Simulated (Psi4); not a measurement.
# AuF (SMILES [F][Au]): MN15/def2-SVP (core potential, sweep point 2)

Aim: the vertical singlet–triplet gap of AuF at MN15/def2-SVP (core potential, sweep point 2), from 2 runs. 

Program for the calculation: Psi4 1.11.

## 1. Starting point

The species is AuF (2 atoms), meant as a singlet with charge 0. As SMILES, `[F][Au]`. The shape is that of a PBE0-D4/def2-TZVP optimisation.

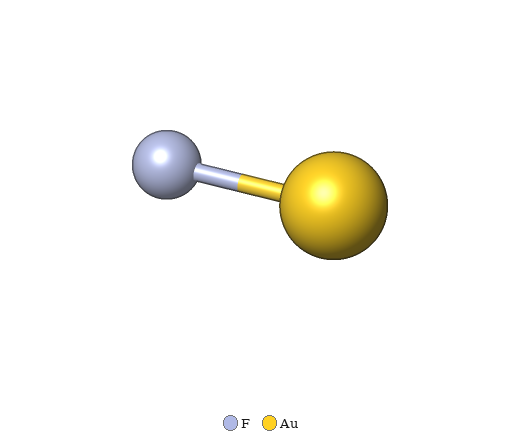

Viewed from a chosen angle; fluorine light blue, gold amber.

## 2. The energy at MN15/def2-SVP (core potential, sweep point 2)

auf.inp

```
memory 1.6 GB

molecule m {
  0 1
  F      1.58680303    -0.61812942     0.78480326
  Au    -1.53124508     0.50455688    -0.77724436
  units au
  symmetry c1
}

set puream true
set scf_type pk
set dft_radial_points 99
set dft_spherical_points 590

e_tot, wfn = energy("mn15/def2-SVP", return_wfn=True)
print_variables()
```

On the command line:

```console
psi4 -i auf.inp -o auf.out -n 1
```

auf.out:

```text
[...]
    !!!  WARNING: ECP capability is in beta. Please check occupations closely.  !!!
[...]
  Running in c1 symmetry.
[...]
  Nuclear repulsion =   46.674225269671112
[...]
  Multiplicity = 1
[...]
  Nalpha       = 14
  Nbeta        = 14
[...]
    Number of basis functions: 46
[...]
   @RKS iter   1:  -234.98162824024328   -4.83044e-01   1.23332e-02 DIIS/ADIIS
[...]
   @RKS iter  10:  -235.12988615803357   -4.88131e-08   7.88439e-07 DIIS
[...]
    Orbital Energies [Eh]
    ---------------------
    Doubly Occupied:
       1A    -24.220409     2A     -4.148578     3A     -2.364866
       4A     -2.346636     5A     -2.346636     6A     -1.099846
       7A     -0.479574     8A     -0.444081     9A     -0.444081
      10A     -0.372717    11A     -0.372717    12A     -0.347879
      13A     -0.347879    14A     -0.336632
[...]
  @RKS Final Energy:  -235.12988615803357
   => Energetics <=
    Nuclear Repulsion Energy =             46.6742252696711120
    One-Electron Energy =                -470.9681314579049740
    Two-Electron Energy =                 202.4654345201735453
    DFT Exchange-Correlation Energy =     -13.3014144899732827
    Empirical Dispersion Energy =           0.0000000000000000
    VV10 Nonlocal Energy =                  0.0000000000000000
    Total Energy =                       -235.1298861580335711
[...]
 Multipole Moments:
 ------------------------------------------------------------------------------------
     Multipole            Electronic (a.u.)      Nuclear  (a.u.)        Total (a.u.)
 ------------------------------------------------------------------------------------
 L = 1.  Multiply by 2.5417464519 to convert [e a0] to [Debye]
 Dipole X            :         -0.0000000            0.0000000           -0.0000000
 Dipole Y            :          0.0000001           -0.0000000            0.0000001
 Dipole Z            :        -25.5067403           23.9489872           -1.5577530
 Magnitude           :                                                    1.5577530
[...]
```

Wall time 3.3 s (1 thread of AMD EPYC 9R45 (Zen 5), shared host); peak memory 0.55 GiB.

## 3. The triplet, same level

calc.in

```
memory 1600 MB

molecule m {
  0 3
  F      1.58680303    -0.61812942     0.78480326
  Au    -1.53124508     0.50455688    -0.77724436
  units au
  symmetry c1
}

set {
  basis                def2-SVP
  reference            uks
  puream               true
  scf_type             pk
  dft_radial_points    99
  dft_spherical_points 590
  maxiter              150
}

E, wfn = energy('mn15', return_wfn=True)
```

On the command line:

```console
psi4 -n 1 calc.in calc.out
```

calc.out:

```text
[...]
    !!!  WARNING: ECP capability is in beta. Please check occupations closely.  !!!
[...]
  Running in c1 symmetry.
[...]
  Nuclear repulsion =   46.674225269671112
[...]
  Multiplicity = 3
[...]
  Nalpha       = 15
  Nbeta        = 13
[...]
    Number of basis functions: 46
[...]
   @UKS iter   1:  -234.92258888223586   -4.24005e-01   1.25141e-02 ADIIS/DIIS
[...]
   @UKS iter  12:  -235.05823616105224   -9.04205e-09   1.54840e-07 DIIS
[...]
   @S^2 Observed:                2.003589758E+00
[...]
    Orbital Energies [Eh]
    ---------------------
    Alpha Occupied:
       1A    -24.229067     2A     -4.207572     3A     -2.424339
       4A     -2.404734     5A     -2.404734     6A     -1.123188
       7A     -0.535006     8A     -0.477806     9A     -0.477806
      10A     -0.432128    11A     -0.432128    12A     -0.395353
      13A     -0.381563    14A     -0.381563    15A     -0.271252
    Alpha Virtual:
      16A      0.007147    17A      0.007147    18A      0.072989
      19A      0.154614    20A      0.448282    21A      0.448283
      22A      0.466088    23A      0.477244    24A      0.477245
      25A      0.727595    26A      0.727595    27A      0.816617
[...]
  @UKS Final Energy:  -235.05823616105224
   => Energetics <=
    Nuclear Repulsion Energy =             46.6742252696711120
    One-Electron Energy =                -469.9863893641431218
    Two-Electron Energy =                 201.5190261579413686
    DFT Exchange-Correlation Energy =     -13.2650982245216138
    Empirical Dispersion Energy =           0.0000000000000000
    VV10 Nonlocal Energy =                  0.0000000000000000
    Total Energy =                       -235.0582361610522355
[...]
 Multipole Moments:
 ------------------------------------------------------------------------------------
     Multipole            Electronic (a.u.)      Nuclear  (a.u.)        Total (a.u.)
 ------------------------------------------------------------------------------------
 L = 1.  Multiply by 2.5417464519 to convert [e a0] to [Debye]
 Dipole X            :          0.0000063            0.0000000            0.0000063
 Dipole Y            :          0.0000287           -0.0000000            0.0000287
 Dipole Z            :        -24.6446224           23.9489872           -0.6956351
 Magnitude           :                                                    0.6956351
[...]
```

It took 5.7 s on 1 thread of AMD EPYC 9R45 (Zen 5), shared host; peak memory 0.55 GiB.

## 4. Summary of results

At MN15/def2-SVP (core potential, sweep point 2):

| quantity | value |
| --- | --- |
| singlet: total energy | -235.12989 Eh |
| singlet: dipole moment | 3.96 D |
| singlet: HOMO energy | -9.16 eV |
| singlet: LUMO energy | -3.35 eV |
| singlet: HOMO–LUMO gap | 5.81 eV |
| triplet: total energy | -235.05824 Eh |
| triplet: dipole moment | 1.77 D |
| triplet: HOMO energy (highest over α and β) | -7.38 eV |
| triplet: LUMO energy (lowest over α and β) | -5.63 eV |
| triplet: ⟨S²⟩ | 2.004 |
| vertical energy of the triplet above the singlet | 1.950 eV |

What this shows: At this shape the triplet lies 1.95 eV (45 kcal/mol) above the singlet.
